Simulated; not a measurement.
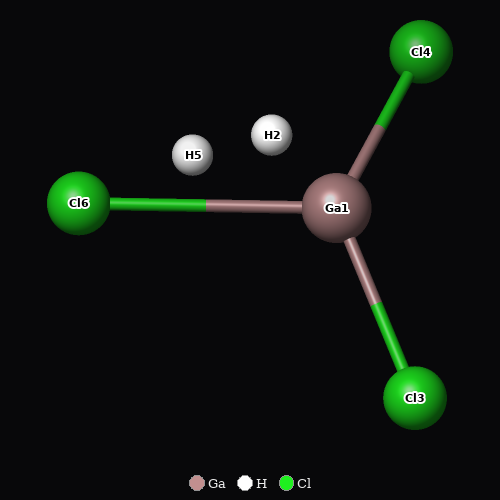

The system is the reacting system Cl₃GaH₂ (fragments Cl₂GaH + ClH where the first distance is long, Cl₃Ga + H₂ where the second is long); the picture shows the reference structure. 
- The first coordinate is: distance Ga1–Cl6 (bond that forms); the second: distance H5–Cl6 (bond that breaks).
- Relaxed at each point: all other coordinates.
- The scan uses a 7 × 7 grid.
- Points are written as (first, second).
- Energies: kcal/mol, counted from a guessed transition structure relaxed with its forming and breaking bonds held.
- Energies and slopes of some neighbouring points disagree (a jump in structure or state, or too coarse a mesh). The reference is spin-restricted, so regions where a bond is pulled apart into radicals lie too high.
- Method: RKS r2SCAN-D4/def2-SVP.

Its coordinates:

```yaml
atoms:
  - { symbol: Ga, position_ang: [-0.5183, 0.3334, -0.2209] }
  - { symbol: H, position_ang: [1.4724, 0.0112, -0.3333] }
  - { symbol: Cl, position_ang: [-1.4160, -0.4398, -1.9712] }
  - { symbol: Cl, position_ang: [-0.8356, 2.2189, 0.6800] }
  - { symbol: H, position_ang: [1.1377, -0.6019, 0.3544] }
  - { symbol: Cl, position_ang: [0.1598, -1.5218, 1.4911] }
```

Range: distance Ga1–Cl6 (bond that forms) from 2.016 to 3.216 Å; distance H5–Cl6 (bond that breaks) from 1.197 to 2.397 Å.

### What will the energy surface look like?

The lowest grid point is at (2.144 Å, 2.397 Å), −31.3 kcal/mol from a guessed transition structure relaxed with its forming and breaking bonds held. It lies in a valley that leaves the map towards separated partners. Some other grid points that lie below all their computed neighbours, which need not make them true minima: (2.739 Å, 1.325 Å) (13.4 kcal/mol higher). The highest grid point, (3.216 Å, 2.397 Å), lies 58.2 kcal/mol above the lowest.

| second ↓, first → | 2.016 | 2.144 | 2.320 | 2.521 | 2.739 | 2.971 | 3.216 |
| --- | --- | --- | --- | --- | --- | --- | --- |
| 2.397 | −28.2 | −31.3 | −26.6 | −15.3 | −1.0 | 13.5 | 26.9 |
| 2.152 | −24.0 | −27.5 | −23.2 | −12.7 | 0.5 | 13.6 | 24.8 |
| 1.920 | −16.3 | −20.5 | −17.5 | −8.8 | 1.8 | 11.4 | 18.6 |
| 1.702 | −4.0 | −10.1 | −10.3 | −5.6 | 0.2 | 5.1 | 8.8 |
| 1.501 | 10.9 | 0.8 | −5.0 | −6.6 | −6.1 | −5.0 | −3.7 |
| 1.325 | 13.8 | −1.2 | −11.9 | −16.7 | −17.9 | −17.4 | −16.3 |
| 1.197 | 18.0 | 2.8 | −8.1 | −13.1 | −14.4 | −14.1 | −13.0 |

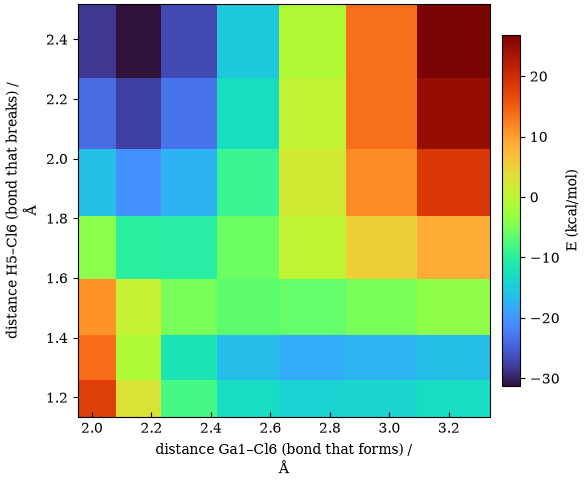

The picture shows one coloured cell a grid point.

The whole map (49 points run) took 15 min on 1 thread of Arm Neoverse V1, with other jobs on the host.
